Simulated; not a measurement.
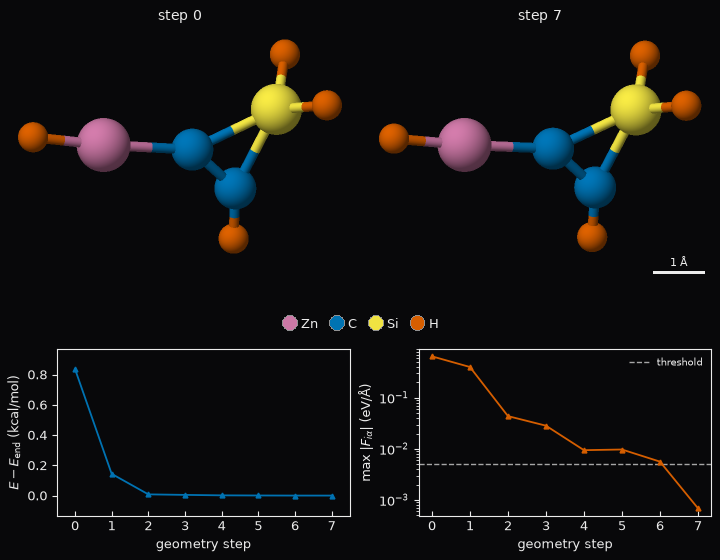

First and last geometry of a relaxation of C$_{2}$H$_{4}$SiZn, with the history of the run. The picture is a ball-and-stick view, seen at a tilt.

The start comes from PBE-D4/def2-SVP.

All numbers below come from RKS PBE0-D4/def2-TZVP. Settings: force threshold 0.005 eV/Å; at most 150 steps.

Read the history and describe the run.

It converged. An H atom moves most after the best rigid fit: 0.050 Å. By element the largest moves are H 0.050 Å, C 0.024 Å, Zn 0.020 Å, Si 0.014 Å. Some distances before and after: C–Si 1.876 → 1.844 Å, C–Si 1.825 → 1.795 Å, C–H 1.103 → 1.084 Å, H–Si 1.500 → 1.482 Å. After 7 geometry steps the energy has fallen by 0.84 kcal/mol. The largest force component goes from 0.65 to 0.00069 eV/Å. The run took 26 s on 4 threads of Arm Neoverse V1, on a shared host.
